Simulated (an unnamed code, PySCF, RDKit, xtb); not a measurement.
**C2H6O2: a search for the lowest isomer**

Only the formula C2H6O2 is given. Aim: find the structure of lowest free energy at 400 K, then its properties.

The funnel: GFN2-xTB relaxations, single points with a density functional, relaxations at B3LYP-D3(BJ)/def2-SVP, harmonic vibrations, and a last energy at a higher level. All values are calculated.

5 further runs of the same task are left out: 5 set aside as unsound or not needed.

## (1) Drawing up candidates

All bonding patterns within simple valence rules are listed by program: one Lewis structure each, at most two rings and one unusual centre or charged pair. O–O, O–halogen and N–halogen bonds and N–N–N chains are not drawn. That gives 3 candidates.

```csv
label,SMILES,spin
c443,CC(O)O,singlet
c655,OCCO,singlet
c966,COCO,singlet
```

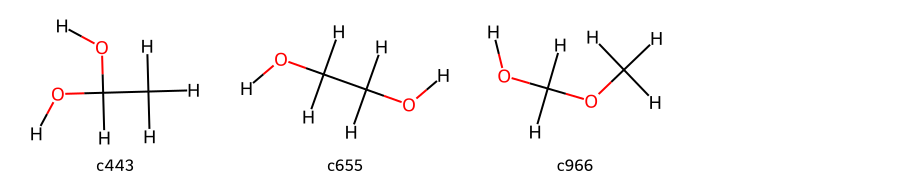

Structural formulas of the candidates.

Candidates are built by distance geometry, with a force field where one applies, in up to four conformers (letters a to d). 1 start with atoms placed at random is added, to find patterns that the rules miss.

## (2) First filter: tight binding

All 6 starts are relaxed the same way. One of them, c966a (enumerated, embedded by distance geometry and MMFF94), in full:

Input file start.xyz:

```xyz
10
c966a
C      0.647023     0.900632    -0.013330
C     -1.233078     1.678290    -1.066675
O      0.134851     1.914520    -0.807896
O     -1.417298     0.582522    -1.921523
H      0.662807    -0.102473    -0.475490
H      1.727879     1.097808     0.149116
H      0.197072     0.845358     0.971031
H     -1.672490     2.569196    -1.496755
H     -1.759781     1.529602    -0.133056
H     -1.051421     0.889954    -2.771113
```

The run is started by

```sh
$ xtb start.xyz --gfn 2 --opt
```

The log of the run (excerpt; [...] marks lines left out):

```text
* xtb version 6.7.1
[...]
          :  # basis functions                  22          :
[...]
          :  # electrons                        26          :
[...]
          :  Hamiltonian                  GFN2-xTB          :
[...]
          :  net charge                          0          :
          :  unpaired electrons                  0          :
[...]
   *** convergence criteria satisfied after 10 iterations ***
[...]
   *** GEOMETRY OPTIMIZATION CONVERGED AFTER 8 ITERATIONS ***
[...]
   *** convergence criteria satisfied after 3 iterations ***
[...]
         ::                     SUMMARY                     ::
         :::::::::::::::::::::::::::::::::::::::::::::::::::::
         :: total energy             -15.458172115570 Eh    ::
         :: gradient norm              0.000573914937 Eh/a0 ::
         :: HOMO-LUMO gap             12.575473870592 eV    ::
         ::.................................................::
         :: SCC energy               -15.578699822460 Eh    ::
         :: -> isotropic ES            0.042899318109 Eh    ::
         :: -> anisotropic ES          0.000523778254 Eh    ::
         :: -> anisotropic XC         -0.001503138467 Eh    ::
         :: -> dispersion             -0.003687206979 Eh    ::
         :: repulsion energy           0.120527706890 Eh    ::
         :: add. restraining           0.000000000000 Eh    ::
         :: total charge              -0.000000000000 e     ::
         :::::::::::::::::::::::::::::::::::::::::::::::::::::
[...]
        13        2.0000           -0.4204503             -11.4410 (HOMO)
        14                          0.0416899               1.1344 (LUMO)
[...]
     #   Z          covCN         q      C6AA      α(0)
     1   6 C        3.653     0.038    20.233     6.459
     2   6 C        3.580     0.219    17.793     6.124
     3   8 O        1.701    -0.327    19.475     5.958
     4   8 O        1.656    -0.444    21.714     6.290
     5   1 H        0.924     0.045     2.378     2.412
     6   1 H        0.925     0.061     2.192     2.315
     7   1 H        0.924     0.035     2.520     2.482
     8   1 H        0.923     0.033     2.545     2.495
     9   1 H        0.923     0.037     2.490     2.468
    10   1 H        0.805     0.303     0.711     1.324
[...]
     #   Z sym  total        # sym  WBO       # sym  WBO       # sym  WBO
 ---------------------------------------------------------------------------
     1   6 C    3.946 --     3 O    0.983     6 H    0.981     5 H    0.980
                             7 H    0.978
     2   6 C    3.935 --     4 O    1.003     3 O    0.993     8 H    0.960
                             9 H    0.960
     3   8 O    2.083 --     2 C    0.993     1 C    0.983
     4   8 O    1.977 --     2 C    1.003    10 H    0.892
     5   1 H    0.998 --     1 C    0.980
     6   1 H    0.996 --     1 C    0.981
     7   1 H    0.999 --     1 C    0.978
     8   1 H    0.999 --     2 C    0.960
     9   1 H    0.999 --     2 C    0.960
    10   1 H    0.908 --     4 O    0.892
 ---------------------------------------------------------------------------
[...]
molecular dipole:
                 x           y           z       tot (Debye)
 q only:        0.180      -0.048       0.020
   full:        0.204      -0.013      -0.019       0.521
molecular quadrupole (traceless):
[...]
          | TOTAL ENERGY              -15.458172115570 Eh   |
          | GRADIENT NORM               0.000573914937 Eh/α |
          | HOMO-LUMO GAP              12.575473870592 eV   |
           -------------------------------------------------
[...]
```

## (3) The minima found

6 of the 6 relaxations converged. 6 distinct structures remain:

```
label   start  SMILES after     spin  energy (kcal/mol)        note
c443a   drawn        CC(O)O  singlet                0.0            
c966a   drawn          COCO  singlet                6.6            
c966b   drawn          COCO  singlet                9.2            
c655a   drawn          OCCO  singlet               11.2            
c655b   drawn          OCCO  singlet               12.5            
 c375  random        CC=O.O  singlet               20.2  fell apart
```

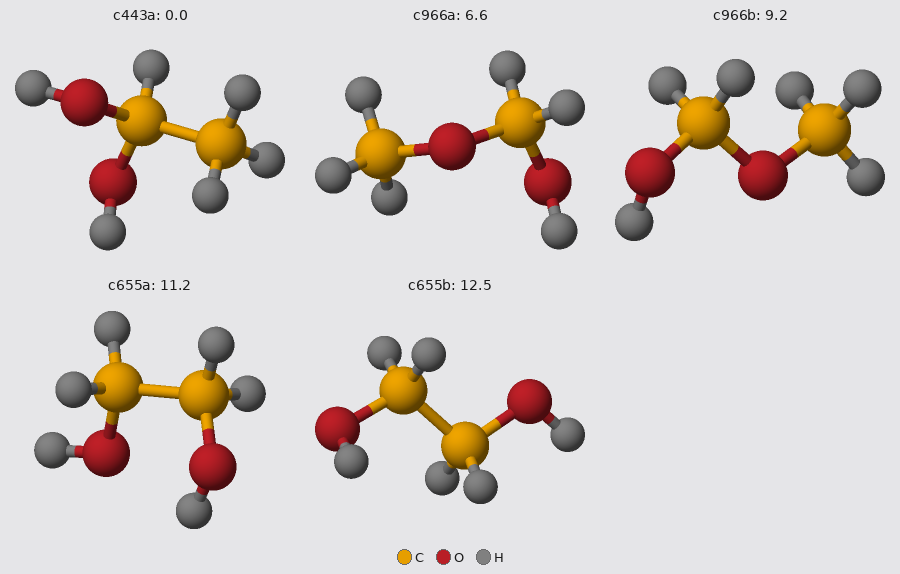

The 5 lowest minima that did not fall apart, with their GFN2-xTB energies in kcal/mol.

## (4) Screening with a density functional

A choice of the minima (the low ones first, few conformers of a pattern, up to a cap) and the lowest that fell apart get a single point at r2SCAN-D4/def2-SVP on the tight-binding geometry, and one at HF/STO-3G for comparison. The lowest singlets are also tried as triplets at the same geometry (label ending in t). The first, c443a:

Input file input.yaml:

```yaml
basis:
  gaussian: {orbitals: def2-SVP}
crystal:
  periodic: [false, false, false]
  atoms:
    - symbol: C
      position_ang: [-0.011718, 1.140710, -0.085484]
    - symbol: C
      position_ang: [-1.455061, 0.723798, -0.341634]
    - symbol: O
      position_ang: [-2.319382, 1.122500, 0.683177]
    - symbol: O
      position_ang: [-1.842767, 1.274174, -1.571594]
    - symbol: H
      position_ang: [0.622857, 0.751473, -0.875162]
    - symbol: H
      position_ang: [0.057276, 2.226439, -0.085703]
    - symbol: H
      position_ang: [0.317214, 0.752969, 0.874110]
    - symbol: H
      position_ang: [-1.539693, -0.374293, -0.363274]
    - symbol: H
      position_ang: [-2.234919, 2.076844, 0.804872]
    - symbol: H
      position_ang: [-2.758217, 1.032006, -1.751691]
magnetization: {spin_polarized: false, initial_magnetization: 0}
hamiltonian: {xc: {name: r2SCAN}, dispersion: d4}
scf: {lower_state_search: off}
```

The run is started by

```sh
$ dft run input.yaml --threads 2 --pin off --max-ram 4350MiB --events-out events.jsonl --progress --plain --runs-dir runs
```

The log of the run (excerpt; [...] marks lines left out):

```text
Warning: RAYON_NUM_THREADS=2 ignored (pool sized by the plan → 2); use --threads N
Functional definition: r2SCAN
  name "r2SCAN"
[...]
950 factors; their error is unknown
[...]
mean field -6257.75381025 eV, -229.9682108689 hartree, gradient 2.9e-6 eV, S^2 0.000000; 0 other end points of the search recorded, 0 dependent functions left out
reference -6257.75381892 eV, -229.9682111876 hartree; 17, 17 occupied and 69, 69 virtual orbitals, 950 factors
Total energy: -6257.78672118 eV, -229.9694203231 hartree
Checks for a lower state left out: stability, starts, cluster_reference, orbital_swaps, neighbouring_geometries, increment
```

It took 0.46 s on 2 threads of AMD EPYC 9R45 (Zen 5), shared host.

Relative energies in kcal/mol, each column from its lowest structure that stays in one piece:

| label | SMILES | spin | GFN2-xTB | HF/STO-3G | r2SCAN-D4/def2-SVP |
| --- | --- | --- | --- | --- | --- |
| c443a | CC(O)O | singlet | 0.0 | 0.0 | 0.0 |
| c375 | CC=O.O | singlet | 20.2 | 36.6 | 9.4 |
| c655a | OCCO | singlet | 11.2 | 9.2 | 12.7 |
| c966a | COCO | singlet | 6.6 | 2.2 | 14.1 |
| c655b | OCCO | singlet | 12.5 | 11.4 | 15.9 |
| c966b | COCO | singlet | 9.2 | 4.2 | 17.4 |
| c443at | CC(O)O | triplet | – | – | 173.8 |
| c655at | OCCO | triplet | – | – | 175.8 |
| c966at | COCO | triplet | – | – | 191.4 |

## (5) Relaxing the best candidates

5 candidates are relaxed at B3LYP-D3(BJ)/def2-SVP (chosen among the lowest in one piece). The first, c443a:

Changes to input.yaml since step 4:

```diff
@@ -1,3 +1 @@
-basis:
-  gaussian: {orbitals: def2-SVP}
 crystal:
@@ -25,4 +23,6 @@
       position_ang: [-2.758217, 1.032006, -1.751691]
-magnetization: {spin_polarized: false, initial_magnetization: 0}
-hamiltonian: {xc: {name: r2SCAN}, dispersion: d4}
-scf: {lower_state_search: off}
+basis:
+  gaussian: {orbitals: def2-SVP}
+relax: {f_tol: 0.003}
+hamiltonian: {xc: {name: B3LYP}, dispersion: d3bj}
+scf: {lower_state_search: "off"}
```

The run is started by

```sh
$ dft run input.yaml --threads 2 --pin off --max-ram 4350MiB --events-out events.jsonl --progress --plain --runs-dir runs
```

The log of the run (excerpt; [...] marks lines left out):

```text
Warning: RAYON_NUM_THREADS=2 ignored (pool sized by the plan → 2); use --threads N
[...]
Functional definition: B3LYP
  name "B3LYP"
[...]
945 factors; integrals over basis functions are off by at most 3.3e-4 eV
[...]
mean field -6261.25145935 eV, -230.0967471025 hartree, gradient 1.5e-6 eV, S^2 0.000000; 0 other end points of the search recorded, 0 dependent functions left out
[...]
reference -6261.25165802 eV, -230.0967544033 hartree; 17, 17 occupied and 69, 69 virtual orbitals, 945 factors
relax step   1: F+E_penalty+E_count = -6261.49677868 eV  Δ(F+E_penalty+E_count) = +0.000e0 eV  max|allowed force component| = 6.830e-1 eV/Å  Δτ_max = 0.0000 Å  (15 SCF iters, accepted)
[...]
relax step   6: F+E_penalty+E_count = -6261.51633898 eV  Δ(F+E_penalty+E_count) = -2.668e-6 eV  max|allowed force component| = 3.699e-3 eV/Å  Δτ_max = 0.0025 Å  (13 SCF iters, accepted)
[...]
Atom 1 at    -1.459183     0.726608    -0.343120 Å, force    -0.001065     0.000015    -0.000192 eV/Å
Atom 2 at    -2.323592     1.121592     0.692120 Å, force     0.000302    -0.000458     0.000539 eV/Å
Atom 3 at    -1.839172     1.283632    -1.575668 Å, force     0.000495    -0.000653     0.000759 eV/Å
Atom 4 at     0.639784     0.758250    -0.885155 Å, force     0.000023     0.000163    -0.000129 eV/Å
Atom 5 at     0.055798     2.234306    -0.079053 Å, force     0.000355     0.000152     0.000271 eV/Å
Atom 6 at     0.321859     0.741609     0.879563 Å, force     0.000066    -0.000074     0.000026 eV/Å
Atom 7 at    -1.547682    -0.377132    -0.363412 Å, force     0.000072    -0.000352     0.000086 eV/Å
Atom 8 at    -2.236488     2.082076     0.787177 Å, force     0.000176     0.000292    -0.000487 eV/Å
Atom 9 at    -2.756411     1.021707    -1.735985 Å, force    -0.000147     0.000464    -0.000604 eV/Å
Dipole moment:    -0.012036     0.047618     0.003457 e Å
Checks for a lower state left out: stability, starts, cluster_reference, orbital_swaps, neighbouring_geometries, increment
```

Wall time 3.6 s (2 threads of AMD EPYC 9R45 (Zen 5), shared host).

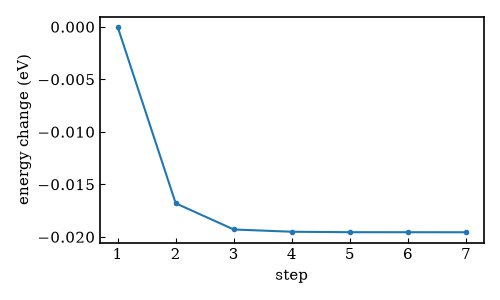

Energy along the run, all evaluated steps.

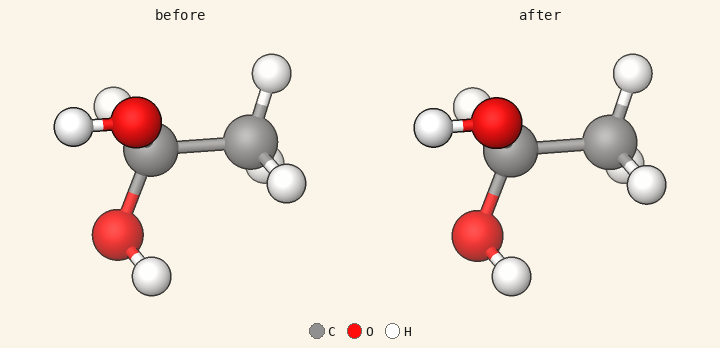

Before and after, at one scale.

After the run. Bond lengths: C1–C2 1.518 Å, C2–O3 1.405 Å, C2–O4 1.405 Å, C1–H5 1.100 Å, C1–H6 1.103 Å, C1–H7 1.099 Å, C2–H8 1.107 Å, O3–H9 0.969 Å, O4–H10 0.967 Å. Some angles: C1–C2–O3 112.6°, C1–C2–O4 107.3°, O3–C2–O4 111.6°, C1–C2–H8 110.3°, O3–C2–H8 104.1°, O4–C2–H8 110.9°, C2–C1–H5 110.8°, C2–C1–H6 109.5°, C2–C1–H7 110.3°, C2–O3–H9 107.2°.

## (6) After refinement

```csv
label,spin,r2SCAN-D4/def2-SVP (kcal/mol),"B3LYP-D3(BJ)/def2-SVP, relaxed (kcal/mol)",time
c443a,singlet,0.0,0.0,3.6 s
c655a,singlet,12.7,11.5,4.5 s
c966a,singlet,14.1,12.8,4.5 s
c655b,singlet,15.9,14.8,4.2 s
c966b,singlet,17.4,15.8,4.8 s
```

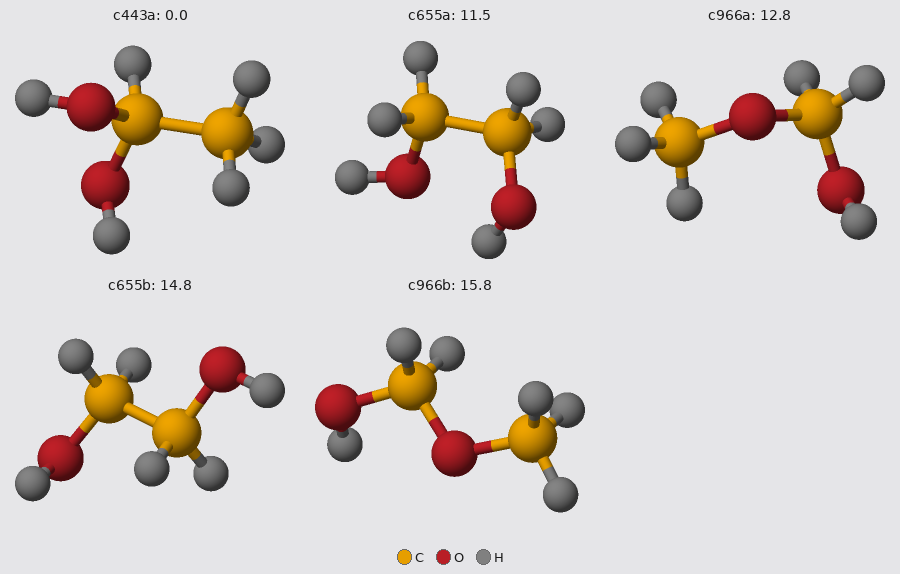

The relaxed structures, with energies at B3LYP-D3(BJ)/def2-SVP in kcal/mol.

## (7) Harmonic analysis of the finalists

The lowest few in one piece go on as finalists (c655b, c966b drop out). Harmonic vibrations at B3LYP-D3(BJ)/def2-SVP test each finalist and give the zero-point energy and the thermal terms. The first, c443a:

Input file input.yaml:

```yaml
crystal:
  periodic: [false, false, false]
  atoms:
    - {symbol: C, position_ang: [-0.019322, 1.133972, -0.088851]}
    - {symbol: C, position_ang: [-1.459183, 0.726608, -0.343120]}
    - {symbol: O, position_ang: [-2.323592, 1.121592, 0.692120]}
    - {symbol: O, position_ang: [-1.839172, 1.283632, -1.575668]}
    - {symbol: H, position_ang: [0.639784, 0.758250, -0.885155]}
    - {symbol: H, position_ang: [0.055798, 2.234306, -0.079053]}
    - {symbol: H, position_ang: [0.321859, 0.741609, 0.879563]}
    - {symbol: H, position_ang: [-1.547682, -0.377132, -0.363412]}
    - {symbol: H, position_ang: [-2.236488, 2.082076, 0.787177]}
    - {symbol: H, position_ang: [-2.756411, 1.021707, -1.735985]}
basis:
  gaussian:
    orbitals: def2-SVP
scf:
  lower_state_search: "off"
phonons: {}
magnetization:
  spin_polarized: false
hamiltonian:
  xc: {name: B3LYP}
  dispersion: d3bj
```

The run is started by

```sh
$ dft run input.yaml --threads 2 --pin off --max-ram 4350MiB --events-out events.jsonl --progress --plain --runs-dir runs
```

The log of the run (excerpt; [...] marks lines left out):

```text
Warning: RAYON_NUM_THREADS=2 ignored (pool sized by the plan → 2); use --threads N
[... 2 set-up lines as earlier in the session ...]
[...]
944 factors; integrals over basis functions are off by at most 3.4e-4 eV
[...]
mean field -6261.27116189 eV, -230.0974711574 hartree, gradient 1.5e-6 eV, S^2 0.000000; 0 other end points of the search recorded, 0 dependent functions left out
[...]
reference -6261.27136127 eV, -230.0974784844 hartree; 17, 17 occupied and 69, 69 virtual orbitals, 944 factors
[...]
944 factors; integrals over basis functions are off by at most 3.4e-4 eV
mean field -6261.27103586 eV, -230.0974665260 hartree, gradient 1.8e-6 eV, S^2 0.000000; 0 other end points of the search recorded, 0 dependent functions left out
[...]
reference -6261.27123527 eV, -230.0974738540 hartree; 17, 17 occupied and 69, 69 virtual orbitals, 944 factors
[...]
944 factors; integrals over basis functions are off by at most 3.4e-4 eV
[...]
Atom 3 at    -1.839172     1.283632    -1.575668 Å, force     0.000444    -0.000667     0.000801 eV/Å
Atom 4 at     0.639784     0.758250    -0.885155 Å, force     0.000023     0.000183    -0.000117 eV/Å
Atom 5 at     0.055798     2.234306    -0.079053 Å, force     0.000407     0.000161     0.000282 eV/Å
Atom 6 at     0.321859     0.741609     0.879563 Å, force     0.000055    -0.000056     0.000040 eV/Å
Atom 7 at    -1.547682    -0.377132    -0.363412 Å, force     0.000085    -0.000362     0.000076 eV/Å
Atom 8 at    -2.236488     2.082076     0.787177 Å, force     0.000210     0.000295    -0.000521 eV/Å
Atom 9 at    -2.756411     1.021707    -1.735985 Å, force    -0.000139     0.000474    -0.000626 eV/Å
Dipole moment:    -0.012037     0.047617     0.003457 e Å
Vibrations: 253.18 352.76 389.56 400.33 506.14 593.66 874.66 957.26 1043.20 1098.59 1157.53 1271.60 1308.52 1378.86 1417.50 1454.25 1462.29 1469.58 3009.37 3037.41 3123.51 3147.58 3775.87 3803.62 cm⁻¹, zero-point energy 2.311488 eV
Checks for a lower state left out: stability, starts, cluster_reference, orbital_swaps, neighbouring_geometries, increment
```

It took 27 s on 2 threads of AMD EPYC 9R45 (Zen 5), shared host.

## (8) Zero-point energy and free-energy terms

At 400 K and 1 atm, ideal gas, rigid rotor and harmonic oscillator:

| label | SMILES | spin | point group | lowest mode (cm⁻¹) | zero-point (kcal/mol) | G − E (kcal/mol) |
| --- | --- | --- | --- | --- | --- | --- |
| c443a | CC(O)O | singlet | C1 | 253 | 53.3 | 28.5 |
| c655a | OCCO | singlet | C1 | 180 | 53.7 | 28.7 |
| c966a | COCO | singlet | C1 | 150 | 53.5 | 28.4 |

Chiral structures get −RT ln 2 for their mirror image.

## (9) The final energy

Single points at CCSD(T)/def2-TZVP on the refined geometries decide the order.

c443a, CCSD(T)/def2-TZVP:

Changes to input.yaml since step 7:

```diff
@@ -14,11 +14,3 @@
 basis:
-  gaussian:
-    orbitals: def2-SVP
-scf:
-  lower_state_search: "off"
-phonons: {}
-magnetization:
-  spin_polarized: false
-hamiltonian:
-  xc: {name: B3LYP}
-  dispersion: d3bj
+  gaussian: {orbitals: def2-TZVP}
+correlation: {method: ccsd_t, frozen_orbitals: {H: 0, O: 1, C: 1}}
```

The run is started by

```sh
$ dft run input.yaml --threads 2 --pin off --max-ram 4350MiB --events-out events.jsonl --progress --plain --runs-dir runs
```

The log of the run (excerpt; [...] marks lines left out):

```text
Warning: RAYON_NUM_THREADS=2 ignored (pool sized by the plan → 2); use --threads N
Functional definition: HF
  name "HF"
[...]
1116 factors; integrals over basis functions are off by at most 1.5e-3 eV
[...]
mean field -6232.74868449 eV, -229.0492894462 hartree, gradient 1.2e-6 eV, S^2 0.000000; 0 other end points of the search recorded, 0 dependent functions left out
4 core orbitals not correlated: weight in the atoms' cores, before any rotation towards them, 1.000 or more for the frozen orbitals, at most 0.000 for the correlated occupied ones
reference -6232.74868449 eV, -229.0492894462 hartree; 13, 13 occupied and 143, 143 virtual orbitals, 1116 factors
second order -22.20889314 eV of doubles, -0.00000000 eV of singles
cycle   1  -22.39179047 eV  change   -1.8e-1 eV  update   9.0e-2
[...]
cycle   9  -22.98605492 eV  change   -6.0e-6 eV  update   1.3e-5
perturbative correction -0.82340021 eV, -0.0302593996 hartree
Total energy: -6256.55813962 eV, -229.9242707836 hartree
```

It took 14 s on 2 threads of AMD EPYC 9R45 (Zen 5), shared host; peak memory 1.4 GiB.

## (10) c655a at CCSD(T)/def2-TZVP

Input file input.yaml:

```yaml
basis:
  gaussian:
    orbitals: def2-TZVP
crystal:
  periodic: [false, false, false]
  atoms:
    - {symbol: C, position_ang: [0.677017, -0.844684, 0.286728]}
    - {symbol: C, position_ang: [-0.575928, -1.186697, 1.073813]}
    - {symbol: O, position_ang: [0.407384, -0.796403, -1.092267]}
    - {symbol: O, position_ang: [-1.530213, -0.184239, 0.758723]}
    - {symbol: H, position_ang: [-0.392986, -0.256217, -1.176799]}
    - {symbol: H, position_ang: [1.078608, 0.119834, 0.663052]}
    - {symbol: H, position_ang: [1.448152, -1.613379, 0.458740]}
    - {symbol: H, position_ang: [-0.932882, -2.188961, 0.766944]}
    - {symbol: H, position_ang: [-0.350917, -1.217412, 2.159013]}
    - {symbol: H, position_ang: [-2.402892, -0.476793, 1.046260]}
correlation:
  method: ccsd_t
  frozen_orbitals: {H: 0, O: 1, C: 1}
```

The run is started by

```sh
$ dft run input.yaml --threads 2 --pin off --max-ram 4350MiB --events-out events.jsonl --progress --plain --runs-dir runs
```

The log of the run (excerpt; [...] marks lines left out):

```text
Warning: RAYON_NUM_THREADS=2 ignored (pool sized by the plan → 2); use --threads N
[... 2 set-up lines as earlier in the session ...]
[...]
1117 factors; integrals over basis functions are off by at most 1.2e-3 eV
[...]
mean field -6232.27190027 eV, -229.0317679494 hartree, gradient 1.8e-6 eV, S^2 0.000000; 0 other end points of the search recorded, 0 dependent functions left out
4 core orbitals not correlated: weight in the atoms' cores, before any rotation towards them, 1.000 or more for the frozen orbitals, at most 0.000 for the correlated occupied ones
reference -6232.27190027 eV, -229.0317679494 hartree; 13, 13 occupied and 143, 143 virtual orbitals, 1117 factors
second order -22.16608735 eV of doubles, -0.00000000 eV of singles
cycle   1  -22.37465334 eV  change   -2.1e-1 eV  update   8.9e-2
[...]
cycle   9  -22.96657520 eV  change   -2.4e-6 eV  update   1.4e-5
perturbative correction -0.81372685 eV, -0.0299039102 hartree
Total energy: -6256.05220232 eV, -229.9056779309 hartree
```

Run time: 14 s. Hardware: 2 threads of AMD EPYC 9R45 (Zen 5), shared host; peak memory 1.4 GiB.

[end of part 1 of 2]
